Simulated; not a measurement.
**Run report: Zr, single-point calculation**

The run: single-point calculation of Zr (P6₃/mmc, 2 atoms in the cell). Method and program: DFT, r2SCAN, plane waves, norm-conserving potentials, spin-polarised.

Figures and captions count atoms from 1; the log counts them from 0 in places.

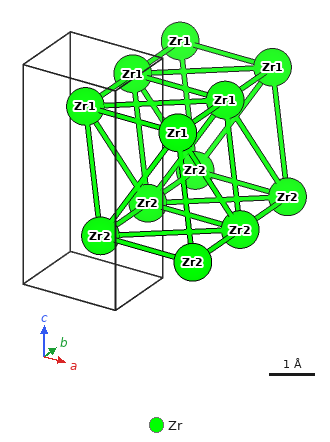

**Figure 1.** The input geometry (ball-and-stick view of the cell of the calculation, repeated 2 × 3 × 1, seen slightly off an axis; atoms are numbered from 1 in the order of the input). An atom can appear more than once, as a periodic image. Near neighbours in the periodic cell (some may lie outside the picture): Zr has 12 Zr at 3.18 to 3.23 Å.

## Summary

```csv
quantity,value
outcome,converged
space group (tolerance 0.01 Å),P6₃/mmc (194)
electrons treated,24
free energy,−3149.8401 eV
Fermi energy,14.229 eV
net moment of the cell,0.00 μB
integrated absolute moment,0.00 μB
pressure,1.03 GPa
largest force (length of the vector),under 0.001 eV/Å
hardware,"4 threads of Arm Neoverse V1, 24 GiB of memory available, shared host"
wall time,5.2 s (CPU time 18 s)
peak memory,0.46 GiB
```

Settings chosen away from the usual ones: magnetization = {"spin_polarized": true}, scf.n_extra_bands = 2, hamiltonian.pseudopotentials = {"kind": "nc"}. The program warns: the cutoff is below the recommended one; spin is on but no starting moments are given; the state was not tested for a lower one.

## The input
```yaml
crystal:
  lattice:
    - [3.229999917298, 2.886754040089e-11, 0.0]
    - [-1.614999958674, 2.797261982587, 0.0]
    - [0.0, 0.0, 5.1453898683]
  atoms:
    - { symbol: Zr, position: [0.3333333333333, 0.6666666666667, 0.75] }
    - { symbol: Zr, position: [0.6666666666667, 0.3333333333333, 0.25] }
basis:
  ecutwfc: 500
  ecutrho_ratio: 4
kpoints:
  mp_grid: { grid: [12, 12, 8] }
hamiltonian:
  xc: r2scan
  pseudopotentials: { kind: nc }
scf:
  occupations: { method: gaussian, width: 0.05 }
  n_extra_bands: 2
output:
  forces: true
  stress: true
magnetization:
  spin_polarized: true
```

Command:
```bash
dft run input.yaml --threads 4 --pin off --max-ram 9216MiB --backend cpu --events-out ev --progress --plain --runs-dir out
```

## Output
```
Warning: basis.ecutwfc = 500 eV is below the records' recommended 1150 eV, and the density's cutoff is lower with it unless basis.ecutrho_ratio is high enough to keep the records' density cutoff: compare with a run at a higher cutoff
Warning: basis.ecutrho_ratio = 4 (ecutrho = 2000 eV) is below the records' recommended 4600 eV
scf.n_extra_bands = 2 over 12 filled bands (N_el = 24.0): the run solves 14 bands
Engine: dft, aarch64-unknown-linux-gnu
Pseudopotentials: kind: nc
Pseudopotential: Zr, nc, valence charge 12, recommended cutoff 1150 eV (normal), Zr.nc.paw
Functional definition: r2SCAN
  parameter k0 = 0.174
  parameter k1 = 0.065
  parameter a1 = 4.9479
  exchange = r2scan_x(k0 = k0, k1 = k1, a1 = a1)
  correlation = r2scan_c
Crystal: 2 atoms, lattice volume = 46.489 Å³
Basis set: ecut = 500 eV, 1165 PW (Γ), exchange–correlation on 96×96×160 points (64 copies of the dense FFT grid, shifted against one another)
Bands: 14, of which v1, the nominal top of the filled ones, is band 12 counted from 1 (11 counted from 0)
Symmetry: 24 space group operations
Space group: P63/mmc (ITA 194), of the structure as read, at distance tolerance 3.6e-5 Å
k-points: 95 of 1152
Non-local potential: Zr, projectors of the file, l = 0: 2, l = 1: 2, l = 2: 2, l = 3: 1
Initial density: superposition of atomic densities (chi_scale 0.1, normalization cell)
Initial wavefunctions: pseudopotential atomic-orbital guess
Functional: x = r2scan, c = r2scan; τ floored in thin density (d = 2e-4 eV/Å³)
SCF iter   1: F=—  HF=-3146.930246 eV  |F-HF|=—  |Δ(HF+E_count)|=         —  Δρ=5.44e-2 (↑4.50e-2 ↓5.44e-2)  dr2=4.43e-1  dr2_τ=3.80e-1  dr2_m=8.39e-1  M=3.712 μB ∫|m|=3.712 μB  ethr=3.10e-3  ⟨swp⟩=5.2  Hψ=6259  notcnv=0
Mixer restart at iter 1: flushing history
SCF iter   2: F=—  HF=-3148.928450 eV  |F-HF|=—  |Δ(HF+E_count)|=         —  Δρ=3.70e-2 (↑3.70e-2 ↓2.60e-2)  dr2=6.00e-1  dr2_τ=2.57e-1  dr2_m=1.86e-1  M=2.048 μB ∫|m|=2.048 μB  β_m=0.30  ethr=1.84e-3  ⟨swp⟩=4.9  Hψ=9597  notcnv=0
preconditioner: auto → Kerker (q_TF=auto, 2.444 Å⁻¹)  [metal: Δε(μ)=0.006 eV  Ē_g=2.928 eV  σ=0.050 eV  W_gap=0.07  n_scr=10 (ndim 8)  ℏωp=15.4 eV  f_vac=0.000  D(μ)=2.82/eV (n_scr^D=22)]
spin=Collinear: Kerker preconditioning applied to the charge; magnetization (m = ρ↑ − ρ↓) channel mixes plain (no charge-response kernel on spin).
SCF iter   3: F=—  HF=-3149.117628 eV  |F-HF|=—  |Δ(HF+E_count)|=   1.89e-1  Δρ=2.93e-2 (↑2.93e-2 ↓2.09e-2)  dr2=3.51e-1  dr2_τ=7.45e-2  dr2_m=1.45e-1  M=1.725 μB ∫|m|=1.725 μB  β_m=0.54  ethr=1.84e-3  ⟨swp⟩=2.8  Hψ=5403  notcnv=0
SCF iter   4: F=—  HF=-3149.672131 eV  |F-HF|=—  |Δ(HF+E_count)|=   5.55e-1  Δρ=1.02e-2 (↑1.02e-2 ↓1.02e-2)  dr2=2.56e-2  dr2_τ=1.49e-3  dr2_m=3.83e-2  M=0.450 μB ∫|m|=0.450 μB  β_m=0.82  ethr=1.46e-3  ⟨swp⟩=2.6  Hψ=5041  notcnv=0
SCF iter   5: F=—  HF=-3149.833432 eV  |F-HF|=—  |Δ(HF+E_count)|=   1.61e-1  Δρ=2.53e-3 (↑2.53e-3 ↓2.16e-3)  dr2=2.15e-3  dr2_τ=1.12e-3  dr2_m=1.63e-3  M=-0.055 μB ∫|m|=0.055 μB  β_m=0.79  ethr=1.07e-4  ⟨swp⟩=2.6  Hψ=5757  notcnv=0
Mixer restart at iter 5: flushing history
SCF iter   6: F=—  HF=-3149.839971 eV  |F-HF|=—  |Δ(HF+E_count)|=         —  Δρ=5.09e-4 (↑5.09e-4 ↓5.09e-4)  dr2=4.96e-4  dr2_τ=3.11e-6  dr2_m=0.00e0  M=0.000 μB ∫|m|=0.000 μB  β_m=0.79  ethr=8.98e-6  ⟨swp⟩=7.7  Hψ=7760  notcnv=0
SCF iter   7: F=—  HF=-3149.840074 eV  |F-HF|=—  |Δ(HF+E_count)|=   1.03e-4  Δρ=2.63e-4 (↑2.63e-4 ↓2.63e-4)  dr2=1.45e-4  dr2_τ=5.82e-7  dr2_m=0.00e0  M=0.000 μB ∫|m|=0.000 μB  β_m=0.89  ethr=2.07e-6  ⟨swp⟩=1.0  Hψ=2093  notcnv=0
SCF iter   8: F=—  HF=-3149.840108 eV  |F-HF|=—  |Δ(HF+E_count)|=   3.31e-5  Δρ=2.78e-5 (↑2.78e-5 ↓2.78e-5)  dr2=1.64e-6  dr2_τ=3.31e-8  dr2_m=0.00e0  M=0.000 μB ∫|m|=0.000 μB  β_m=0.95  ethr=6.04e-7  ⟨swp⟩=2.0  Hψ=1695  notcnv=0
SCF iter   9: F=—  HF=-3149.840105 eV  |F-HF|=—  |Δ(HF+E_count)|=   2.04e-6  Δρ=6.09e-6 (↑6.09e-6 ↓6.09e-6)  dr2=5.35e-8  dr2_τ=1.64e-9  dr2_m=0.00e0  M=0.000 μB ∫|m|=0.000 μB  β_m=0.97  ethr=4.17e-10  ⟨swp⟩=3.6  Hψ=6522  notcnv=0
SCF iter  10: F=-3149.840106 eV  HF=-3149.840106 eV  |F-HF|=1.92e-10  |Δ(HF+E_count)|=   3.90e-8  Δρ=1.10e-6 (↑1.10e-6 ↓1.10e-6)  dr2=2.03e-9  dr2_τ=3.78e-10  dr2_m=0.00e0  M=0.000 μB ∫|m|=0.000 μB  ethr=2.23e-10  ⟨swp⟩=1.9  Hψ=4600  notcnv=0
SCF 1 converged in 10 iterations: F = -3149.840106 eV  dr2 = 2.03e-9
```

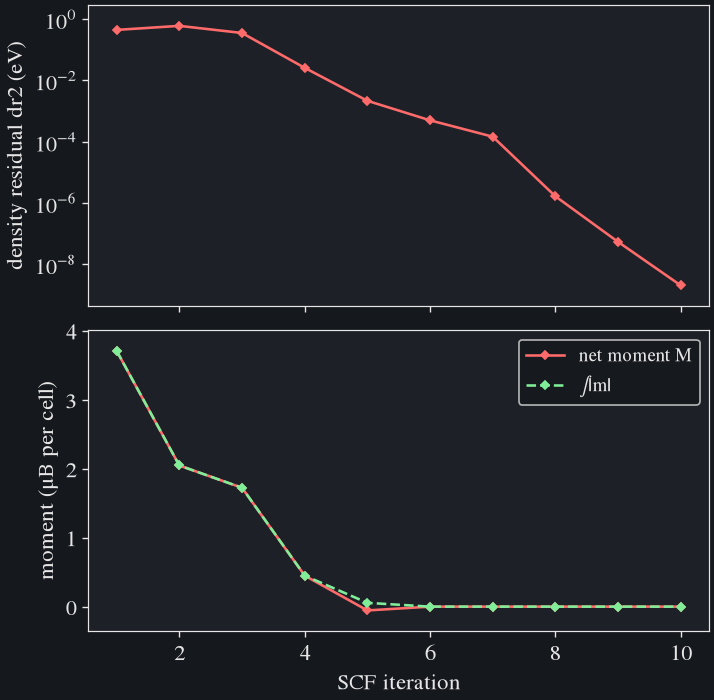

**Figure 2.** Convergence of the self-consistent field: density residual dr2 and magnetic moment against the SCF iteration. The residual falls almost steadily, with no more than small rises. The net moment goes from 3.7 to 0.0 μB per cell, and ∫|m| falls to zero.

```
SCF converged after 10 iterations
Magnetization: 0.0000 μB (12.0000 up, 12.0000 down)
Absolute magnetization: 0.0000 μB (∫|ρ↑−ρ↓|)
Spin contamination: not available (both channels occupy the highest level that they solve, and more of it may lie above: more bands (scf.n_extra_bands) resolve it)
Per-site moments (μB) at R_I (Å): [(0.0, 1.3107113586963512), (0.0, 1.3107113586963512)]
Free energy (F): -3149.840106 eV
Harris-Foulkes:  -3149.840106 eV  (|F-HF|=1.92e-10)
Internal energy: -3149.838154 eV  (E = F + TS)
E sigma→0 (E₀):  -3149.839130 eV
Entropy (-TS):   -0.001951 eV (-0.976 meV/atom)
Fermi energy:    14.228554 eV
--- Per-component energies (eV) ---
  E_band       = -205.891477
  E_kinetic    = 786.572870
  E_local      = -1653.643726  (includes V_loc(G=0)·N_el)
  E_nonlocal   = 404.895768
  E_hartree    = 365.044660
  E_xc         = -954.472776
  E_vxc        = -502.824362  (∫ρ·V_xc dr)
  E_vtau       = 29.019148  (kinetic-family band-sum trace: ∫τ·v_τ [+ j·A + Jᵃ·Aᵃ] dr)
  E_ewald      = -2098.234950
  E_smearing   = -0.001951  (= −TS)
  E_closure    = 0.000000  (closes the sum)
  Σ components = -3149.840106   (vs F -3149.840106, Δ=0.00e0)
--- Forces (eV/Å), atoms counted from 1 ---
  atom   1  Zr    -0.00000000     0.00000000     0.00000000
  atom   2  Zr     0.00000000    -0.00000000     0.00000000
  max |Σ_I F_I| component: 1.48e-16 eV/Å
--- Stress (GPa, compression-positive) ---
        1.101281       0.000000       0.000000
       -0.000000       1.101281       0.000000
        0.000000       0.000000       0.880962
  P = ⅓ Tr σ = 1.0278 GPa (10.278 kbar)
--- Band table (eV; the first three rows and the last of 190) ---
  k-point 0 ↑: bands = ["-36.3313", "-36.1518", "-13.9907", "-13.0255", "-13.0255", "-12.9102", "-12.8910", "-12.8910", "8.3015", "11.0336", "15.1565", "15.1565", "15.3020", "15.4003"]
  k-point 1 ↑: bands = ["-36.3047", "-36.1554", "-13.9396", "-13.0210", "-13.0210", "-12.9337", "-12.8720", "-12.8720", "8.4457", "11.0296", "15.0889", "15.0889", "15.1516", "15.1911"]
  k-point 2 ↑: bands = ["-36.2976", "-36.1989", "-13.8588", "-13.0516", "-13.0294", "-13.0294", "-12.9102", "-12.9102", "8.8411", "10.9488", "14.6119", "14.8958", "14.9887", "14.9887"]
  k-point 94 ↓: bands = ["-36.1471", "-36.1471", "-13.7467", "-13.7467", "-13.4891", "-13.4891", "-13.0789", "-13.0789", "12.7627", "12.7627", "12.8596", "12.8596", "14.1366", "14.1366"]
```
